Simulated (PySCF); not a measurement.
C2HO (charge +1): geometry relaxation (part 3 of 3)

Continued. System: C2HO, charge +1. Method: SVWN5/def2-SVP, RKS (PySCF 2.14.0). The run did not end well. The atoms were displaced at random from an optimised geometry. The geometry is that of the parent species in another charge or spin state.

Geometry of the input (Å):
```
C  -0.5388  0.2277  -0.4312
C  0.3326  -0.4041  0.2576
O  1.0690  -1.0914  0.8640
H  -0.7981  1.2055  -0.6751
```

**The program's output, continued**
```
--------------- SecondOrderRKS_Scanner gradients ---------------
         x                y                z
0 C     0.0013219390     0.0010713614     0.0009986974
1 C    -0.0008241577    -0.0010958229    -0.0007895173
2 O     0.0001921226     0.0002962433     0.0002662271
3 H    -0.0006929413    -0.0002691970    -0.0004744852
----------------------------------------------
cycle 25: E = -150.154087965  dE = -0.0298837  norm(grad) = 0.00271467
Step   24 : Displace = 2.744e-04/3.867e-04 (rms/max) Trust = 2.843e-04 (x) Grad = 1.357e-03/1.973e-03 (rms/max) E (change) = -150.1540879646 (-2.394e-06) Quality = 1.001
Hessian Eigenvalues: 2.29500e-02 5.00000e-02 5.00000e-02 ... 5.05815e-01 6.83008e-01 1.17307e+00

Geometry optimization cycle 26
Cartesian coordinates (Angstrom)
 Atom        New coordinates             dX        dY        dZ
   C  -0.550598   0.219934  -0.440517   -0.000336 -0.000347 -0.000264
   C   0.380102  -0.412597   0.298772    0.000002  0.000236  0.000067
   O   1.077680  -1.130489   0.869760   -0.000035  0.000124 -0.000080
   H  -0.842238   1.260762  -0.712533    0.000374 -0.000017  0.000275

WARN: HOMO -0.5383551810800005 > LUMO -0.5852767172035056 was found in the canonicalized orbitals.

converged SCF energy = -150.124174986045
--------------- SecondOrderRKS_Scanner gradients ---------------
         x                y                z
0 C    -0.0615618613    -0.0262956336    -0.0454052165
1 C     0.0521286410     0.0156742529     0.0385353255
2 O    -0.0153172963     0.0010316370    -0.0115205760
3 H     0.0247474511     0.0095924907     0.0183911516
----------------------------------------------
cycle 26: E = -150.124174986  dE = 0.029913  norm(grad) = 0.111365
Step   25 : Displace = 3.882e-04/5.514e-04 (rms/max) Trust = 4.021e-04 (+) Grad = 5.568e-02/8.089e-02 (rms/max) E (change) = -150.1241749860 (+2.991e-02) Quality = -9022.652
Rejecting step - quality is lower than -1.0
Hessian Eigenvalues: 2.29500e-02 5.00000e-02 5.00000e-02 ... 5.05815e-01 6.83008e-01 1.17307e+00

Geometry optimization cycle 27
Cartesian coordinates (Angstrom)
 Atom        New coordinates             dX        dY        dZ
   C  -0.550423   0.220115  -0.440380    0.000175  0.000181  0.000137
   C   0.380102  -0.412717   0.298738   -0.000000 -0.000120 -0.000034
   O   1.077698  -1.130554   0.869801    0.000017 -0.000065  0.000041
   H  -0.842432   1.260769  -0.712676   -0.000194  0.000007 -0.000143

WARN: HOMO -0.5488964835881842 > LUMO -0.566776856227696 was found in the canonicalized orbitals.

converged SCF energy = -150.15408957353
--------------- SecondOrderRKS_Scanner gradients ---------------
         x                y                z
0 C     0.0013115667     0.0010688390     0.0009903594
1 C    -0.0008171545    -0.0010764269    -0.0007815994
2 O     0.0001881507     0.0002887034     0.0002613944
3 H    -0.0006856024    -0.0002785314    -0.0004692169
----------------------------------------------
cycle 27: E = -150.154089574  dE = -0.0299146  norm(grad) = 0.00268991
Step   26 : Displace = 1.870e-04/2.648e-04 (rms/max) Trust = 1.941e-04 (x) Grad = 1.345e-03/1.960e-03 (rms/max) E (change) = -150.1540895735 (-1.609e-06) Quality = 1.001
Hessian Eigenvalues: 2.27756e-02 5.00000e-02 5.00000e-02 ... 5.05702e-01 6.84051e-01 1.17308e+00

Geometry optimization cycle 28
Cartesian coordinates (Angstrom)
 Atom        New coordinates             dX        dY        dZ
   C  -0.550653   0.219878  -0.440560   -0.000230 -0.000237 -0.000180
   C   0.380103  -0.412558   0.298783    0.000001  0.000159  0.000045
   O   1.077674  -1.130469   0.869747   -0.000023  0.000085 -0.000054
   H  -0.842176   1.260759  -0.712488    0.000256 -0.000010  0.000188

WARN: HOMO -0.5383520901971162 > LUMO -0.5852869806330444 was found in the canonicalized orbitals.

converged SCF energy = -150.12415521774
--------------- SecondOrderRKS_Scanner gradients ---------------
         x                y                z
0 C    -0.0615891008    -0.0262976329    -0.0454290447
1 C     0.0521535402     0.0156792442     0.0385580558
2 O    -0.0153254563     0.0010336085    -0.0115284412
3 H     0.0247579505     0.0095875270     0.0184001198
----------------------------------------------
cycle 28: E = -150.124155218  dE = 0.0299344  norm(grad) = 0.111416
Step   27 : Displace = 2.647e-04/3.766e-04 (rms/max) Trust = 2.745e-04 (+) Grad = 5.571e-02/8.092e-02 (rms/max) E (change) = -150.1241552177 (+2.993e-02) Quality = -13342.166
Rejecting step - quality is lower than -1.0
Hessian Eigenvalues: 2.27756e-02 5.00000e-02 5.00000e-02 ... 5.05702e-01 6.84051e-01 1.17308e+00

Geometry optimization cycle 29
Cartesian coordinates (Angstrom)
 Atom        New coordinates             dX        dY        dZ
   C  -0.550533   0.220001  -0.440467    0.000119  0.000123  0.000094
   C   0.380103  -0.412640   0.298760   -0.000000 -0.000082 -0.000023
   O   1.077686  -1.130514   0.869775    0.000012 -0.000045  0.000028
   H  -0.842309   1.260763  -0.712585   -0.000133  0.000005 -0.000098

WARN: HOMO -0.5489053961904894 > LUMO -0.5667727546219772 was found in the canonicalized orbitals.

converged SCF energy = -150.1540906594
--------------- SecondOrderRKS_Scanner gradients ---------------
         x                y                z
0 C     0.0013044455     0.0010668209     0.0009846514
1 C    -0.0008122291    -0.0010636367    -0.0007760837
2 O     0.0001855119     0.0002836958     0.0002581577
3 H    -0.0006807692    -0.0002842961    -0.0004657775
----------------------------------------------
cycle 29: E = -150.154090659  dE = -0.0299354  norm(grad) = 0.00267308
Step   28 : Displace = 1.274e-04/1.809e-04 (rms/max) Trust = 1.323e-04 (x) Grad = 1.337e-03/1.952e-03 (rms/max) E (change) = -150.1540906594 (-1.086e-06) Quality = 1.001
Hessian Eigenvalues: 2.26765e-02 5.00000e-02 5.00000e-02 ... 5.05636e-01 6.84675e-01 1.17308e+00

Geometry optimization cycle 30
Cartesian coordinates (Angstrom)
 Atom        New coordinates             dX        dY        dZ
   C  -0.550690   0.219839  -0.440590   -0.000157 -0.000162 -0.000123
   C   0.380103  -0.412532   0.298791    0.000000  0.000108  0.000030
   O   1.077670  -1.130455   0.869738   -0.000016  0.000058 -0.000037
   H  -0.842135   1.260757  -0.712457    0.000174 -0.000007  0.000128

WARN: HOMO -0.538349802660976 > LUMO -0.5852937006227996 was found in the canonicalized orbitals.

SCF not converged.
SCF energy = -150.124141816051
--------------- SecondOrderRKS_Scanner gradients ---------------
         x                y                z
0 C    -0.0616103452    -0.0262984560    -0.0454412113
1 C     0.0521719397     0.0156821479     0.0385708176
2 O    -0.0153312804     0.0010348682    -0.0115332233
3 H     0.0247666191     0.0095841864     0.0184043101
----------------------------------------------
cycle 30: E = -150.124141816  dE = 0.0299488  norm(grad) = 0.11145
```

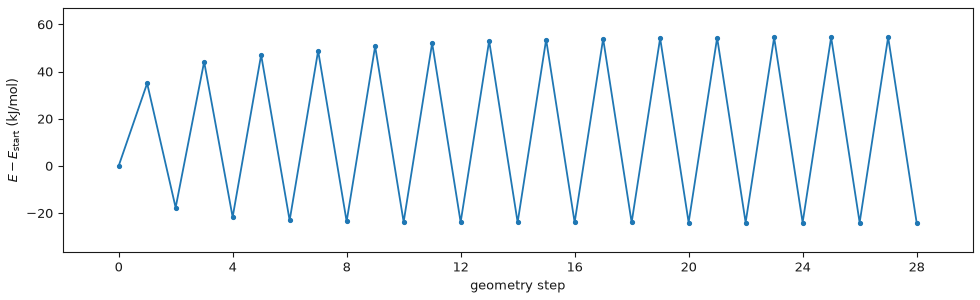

Figure 1. Progress of the relaxation, step by step (steps are counted from 0).

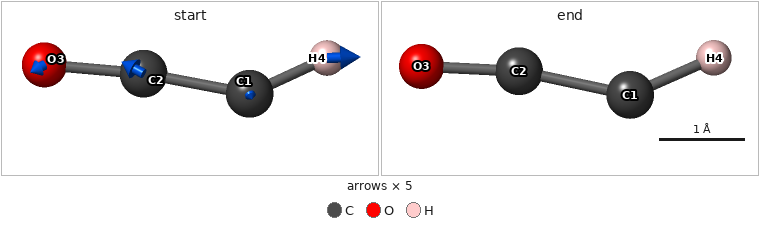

Figure 2. Before (left) and after (right) the relaxation, at one scale (ball-and-stick view, seen at a tilt). The blue arrows give the displacements, magnified 5 times. The relaxation stopped without meeting its thresholds, so the last structure isn't shown to be converged. H4 moves most after the best rigid fit: 0.080 Å. Largest moves by element: H 0.080 Å, C 0.063 Å, O 0.040 Å. Distances before and after: C1–H4 1.041 → 1.115 Å, C1–C2 1.278 → 1.346 Å, C2–O3 1.176 → 1.152 Å. Among the angles that change: C1–C2–O3 173.8° → 169.5°. Over 28 geometry steps the energy falls by 24.0 kJ/mol. The largest force component goes from 3.7 to 0.067 eV/Å. (Atoms are counted from 1 in the order of the input.)

```
RuntimeError: Nuclear gradients of <pyscf.scf.hf.SecondOrderRKS_Scanner object> not converged
```

**Trajectory as extended XYZ (Å, eV, eV/Å), 29 frames, from step=0 to step=28**
```
4
Properties=species:S:1:pos:R:3:forces:R:3 step=0 energy=-4085.65233
C    -0.5388    0.2277   -0.4312   -1.5841  -0.6292  -1.1711
C     0.3326   -0.4041    0.2576    3.6682  -2.9127   2.9684
O     1.0690   -1.0914    0.8640   -1.1216   0.8984  -0.9339
H    -0.7981    1.2055   -0.6751   -0.9625   2.6434  -0.8632
4
Properties=species:S:1:pos:R:3:forces:R:3 step=1 energy=-4085.28933
C    -0.5298    0.2405   -0.4245    2.4428   1.3882   1.7351
C     0.3729   -0.4280    0.2901   -1.5805  -1.2242  -1.0552
O     1.0831   -1.1347    0.8764    0.2244   0.3555   0.1119
H    -0.8613    1.2599   -0.7264   -1.0865  -0.5196  -0.7917
4
Properties=species:S:1:pos:R:3:forces:R:3 step=2 energy=-4085.83529
C    -0.5409    0.2306   -0.4329   -0.6570  -0.4684  -0.4777
C     0.3521   -0.4189    0.2735    1.7779  -1.2477   1.4474
O     1.0770   -1.1082    0.8707   -0.6655   0.4621  -0.5568
H    -0.8234    1.2342   -0.6959   -0.4554   1.2540  -0.4127
4
Properties=species:S:1:pos:R:3:forces:R:3 step=3 energy=-4085.19434
C    -0.5406    0.2298   -0.4325    2.7744   1.2463   2.0074
C     0.3740   -0.4220    0.2917   -2.2852  -0.8241  -1.6353
O     1.0784   -1.1262    0.8717    0.7639  -0.1080   0.5595
H    -0.8469    1.2560   -0.7153   -1.2530  -0.3143  -0.9315
4
Properties=species:S:1:pos:R:3:forces:R:3 step=4 energy=-4085.87705
C    -0.5418    0.2307   -0.4336   -0.3505  -0.3855  -0.2501
C     0.3623   -0.4235    0.2819    0.8580  -0.4348   0.7024
O     1.0784   -1.1154    0.8718   -0.2655   0.0958  -0.2269
H    -0.8341    1.2460   -0.7047   -0.2420   0.7244  -0.2252
4
Properties=species:S:1:pos:R:3:forces:R:3 step=5 energy=-4085.16450
C    -0.5438    0.2275   -0.4351    2.9412   1.2708   2.1400
C     0.3765   -0.4212    0.2943   -2.4969  -0.7270  -1.8102
O     1.0786   -1.1287    0.8720    0.7874  -0.1119   0.5815
H    -0.8464    1.2601   -0.7156   -1.2316  -0.4320  -0.9112
4
Properties=species:S:1:pos:R:3:forces:R:3 step=6 energy=-4085.89150
C    -0.5427    0.2300   -0.4343   -0.1828  -0.2920  -0.1279
C     0.3694   -0.4245    0.2880    0.3773  -0.0384   0.3139
O     1.0794   -1.1217    0.8726   -0.0926  -0.0482  -0.0844
H    -0.8413    1.2539   -0.7108   -0.1019   0.3785  -0.1015
4
Properties=species:S:1:pos:R:3:forces:R:3 step=7 energy=-4085.14630
C    -0.5454    0.2257   -0.4363    3.0112   1.3173   2.1967
C     0.3785   -0.4193    0.2961   -2.5654  -0.7305  -1.8695
O     1.0790   -1.1302    0.8719    0.7735  -0.0826   0.5723
H    -0.8472    1.2614   -0.7161   -1.2191  -0.5044  -0.8995
4
Properties=species:S:1:pos:R:3:forces:R:3 step=8 energy=-4085.89601
C    -0.5436    0.2289   -0.4350   -0.1138  -0.2080  -0.0798
C     0.3738   -0.4232    0.2918    0.1847   0.0895   0.1588
O     1.0797   -1.1260    0.8727   -0.0449  -0.0689  -0.0451
H    -0.8451    1.2581   -0.7140   -0.0258   0.1872  -0.0338
4
Properties=species:S:1:pos:R:3:forces:R:3 step=9 energy=-4085.12638
C    -0.5468    0.2238   -0.4374    3.0667   1.3644   2.2437
C     0.3800   -0.4169    0.2978   -2.6284  -0.7403  -1.9261
O     1.0787   -1.1316    0.8713    0.7792  -0.0714   0.5797
H    -0.8469    1.2622   -0.7161   -1.2174  -0.5528  -0.8973
4
Properties=species:S:1:pos:R:3:forces:R:3 step=10 energy=-4085.89822
C    -0.5448    0.2269   -0.4359   -0.0859  -0.1253  -0.0626
C     0.3772   -0.4203    0.2949    0.0868   0.1212   0.0798
O     1.0793   -1.1293    0.8722   -0.0229  -0.0586  -0.0268
H    -0.8469    1.2604   -0.7157    0.0221   0.0626   0.0096
4
Properties=species:S:1:pos:R:3:forces:R:3 step=11 energy=-4085.11244
C    -0.5479    0.2225   -0.4384    3.1014   1.3757   2.2756
C     0.3806   -0.4150    0.2985   -2.6512  -0.7640  -1.9497
O     1.0783   -1.1319    0.8707    0.7794  -0.0604   0.5821
H    -0.8459    1.2620   -0.7153   -1.2295  -0.5513  -0.9080
4
Properties=species:S:1:pos:R:3:forces:R:3 step=12 energy=-4085.89933
C    -0.5462    0.2249   -0.4371   -0.0777  -0.0785  -0.0584
C     0.3790   -0.4175    0.2969    0.0523   0.1079   0.0514
O     1.0788   -1.1308    0.8714   -0.0147  -0.0419  -0.0196
H    -0.8466    1.2612   -0.7157    0.0403   0.0123   0.0266
4
Properties=species:S:1:pos:R:3:forces:R:3 step=13 energy=-4085.10269
C    -0.5489    0.2216   -0.4391    3.1248   1.3685   2.2977
C     0.3805   -0.4139    0.2987   -2.6576  -0.7865  -1.9584
O     1.0779   -1.1315    0.8703    0.7791  -0.0534   0.5834
H    -0.8447    1.2615   -0.7144   -1.2462  -0.5288  -0.9227
4
Properties=species:S:1:pos:R:3:forces:R:3 step=14 energy=-4085.89996
C    -0.5475    0.2233   -0.4381   -0.0747  -0.0605  -0.0567
C     0.3797   -0.4156    0.2978    0.0444   0.0877   0.0442
O     1.0783   -1.1312    0.8708   -0.0126  -0.0291  -0.0173
H    -0.8456    1.2612   -0.7150    0.0431   0.0018   0.0298
4
Properties=species:S:1:pos:R:3:forces:R:3 step=15 energy=-4085.09700
C    -0.5495    0.2210   -0.4397    3.1389   1.3582   2.3111
C     0.3803   -0.4133    0.2987   -2.6604  -0.7987  -1.9626
O     1.0778   -1.1311    0.8700    0.7801  -0.0511   0.5851
H    -0.8436    1.2610   -0.7136   -1.2585  -0.5085  -0.9336
4
Properties=species:S:1:pos:R:3:forces:R:3 step=16 energy=-4085.90034
C    -0.5485    0.2222   -0.4389   -0.0728  -0.0560  -0.0553
C     0.3800   -0.4144    0.2982    0.0440   0.0730   0.0432
O     1.0780   -1.1312    0.8704   -0.0120  -0.0219  -0.0163
H    -0.8446    1.2610   -0.7143    0.0410   0.0048   0.0284
4
Properties=species:S:1:pos:R:3:forces:R:3 step=17 energy=-4085.09327
C    -0.5499    0.2206   -0.4400    3.1487   1.3532   2.3200
C     0.3801   -0.4130    0.2987   -2.6657  -0.8030  -1.9680
O     1.0777   -1.1308    0.8699    0.7825  -0.0515   0.5874
H    -0.8430    1.2608   -0.7131   -1.2652  -0.4988  -0.9394
4
Properties=species:S:1:pos:R:3:forces:R:3 step=18 energy=-4085.90057
C    -0.5492    0.2214   -0.4394   -0.0712  -0.0554  -0.0540
C     0.3801   -0.4137    0.2985    0.0440   0.0648   0.0427
O     1.0779   -1.1310    0.8701   -0.0113  -0.0185  -0.0154
H    -0.8438    1.2609   -0.7137    0.0387   0.0090   0.0267
4
Properties=species:S:1:pos:R:3:forces:R:3 step=19 energy=-4085.09066
C    -0.5502    0.2203   -0.4402    3.1557   1.3520   2.3261
C     0.3801   -0.4129    0.2987   -2.6715  -0.8044  -1.9733
O     1.0777   -1.1306    0.8699    0.7846  -0.0522   0.5895
H    -0.8427    1.2608   -0.7129   -1.2686  -0.4955  -0.9424
4
Properties=species:S:1:pos:R:3:forces:R:3 step=20 energy=-4085.90072
C    -0.5497    0.2209   -0.4398   -0.0698  -0.0554  -0.0529
C     0.3801   -0.4133    0.2986    0.0435   0.0604   0.0419
O     1.0778   -1.1308    0.8700   -0.0106  -0.0168  -0.0146
H    -0.8433    1.2608   -0.7133    0.0371   0.0116   0.0255
4
Properties=species:S:1:pos:R:3:forces:R:3 step=21 energy=-4085.08889
C    -0.5504    0.2201   -0.4404    3.1604   1.3519   2.3303
C     0.3801   -0.4127    0.2987   -2.6758  -0.8051  -1.9772
O     1.0777   -1.1306    0.8698    0.7861  -0.0526   0.5909
H    -0.8425    1.2608   -0.7127   -1.2706  -0.4943  -0.9440
4
Properties=species:S:1:pos:R:3:forces:R:3 step=22 energy=-4085.90082
C    -0.5500    0.2205   -0.4401   -0.0687  -0.0552  -0.0520
C     0.3801   -0.4130    0.2987    0.0429   0.0579   0.0412
O     1.0777   -1.1307    0.8699   -0.0102  -0.0158  -0.0141
H    -0.8429    1.2608   -0.7130    0.0362   0.0130   0.0248
4
Properties=species:S:1:pos:R:3:forces:R:3 step=23 energy=-4085.08771
C    -0.5505    0.2200   -0.4405    3.1635   1.3520   2.3330
C     0.3801   -0.4127    0.2988   -2.6786  -0.8056  -1.9798
O     1.0777   -1.1305    0.8698    0.7870  -0.0529   0.5918
H    -0.8423    1.2608   -0.7126   -1.2718  -0.4936  -0.9450
4
Properties=species:S:1:pos:R:3:forces:R:3 step=24 energy=-4085.90088
C    -0.5503    0.2203   -0.4403   -0.0680  -0.0551  -0.0514
C     0.3801   -0.4128    0.2987    0.0424   0.0563   0.0406
O     1.0777   -1.1306    0.8698   -0.0099  -0.0152  -0.0137
H    -0.8426    1.2608   -0.7128    0.0356   0.0138   0.0244
4
Properties=species:S:1:pos:R:3:forces:R:3 step=25 energy=-4085.08691
C    -0.5506    0.2199   -0.4405    3.1656   1.3522   2.3348
C     0.3801   -0.4126    0.2988   -2.6806  -0.8060  -1.9816
O     1.0777   -1.1305    0.8698    0.7876  -0.0530   0.5924
H    -0.8422    1.2608   -0.7125   -1.2726  -0.4933  -0.9457
4
Properties=species:S:1:pos:R:3:forces:R:3 step=26 energy=-4085.90093
C    -0.5504    0.2201   -0.4404   -0.0674  -0.0550  -0.0509
C     0.3801   -0.4127    0.2987    0.0420   0.0554   0.0402
O     1.0777   -1.1306    0.8698   -0.0097  -0.0148  -0.0134
H    -0.8424    1.2608   -0.7127    0.0353   0.0143   0.0241
4
Properties=species:S:1:pos:R:3:forces:R:3 step=27 energy=-4085.08637
C    -0.5507    0.2199   -0.4406    3.1670   1.3523   2.3361
C     0.3801   -0.4126    0.2988   -2.6818  -0.8063  -1.9827
O     1.0777   -1.1305    0.8697    0.7881  -0.0532   0.5928
H    -0.8422    1.2608   -0.7125   -1.2731  -0.4930  -0.9462
4
Properties=species:S:1:pos:R:3:forces:R:3 step=28 energy=-4085.90096
C    -0.5505    0.2200   -0.4405   -0.0671  -0.0549  -0.0506
C     0.3801   -0.4126    0.2988    0.0418   0.0547   0.0399
O     1.0777   -1.1305    0.8698   -0.0095  -0.0146  -0.0133
H    -0.8423    1.2608   -0.7126    0.0350   0.0146   0.0240
```

**What the run reported**

```csv
quantity,value
outcome,not converged
basis functions,47
wall time,2.7 min
peak memory,0.28 GiB
```

**Diagnosis**

The run did not converge: “RuntimeError” Its last values aren't those of a finished run.

Hardware: one thread of Arm Neoverse V1. The host was shared with other jobs.
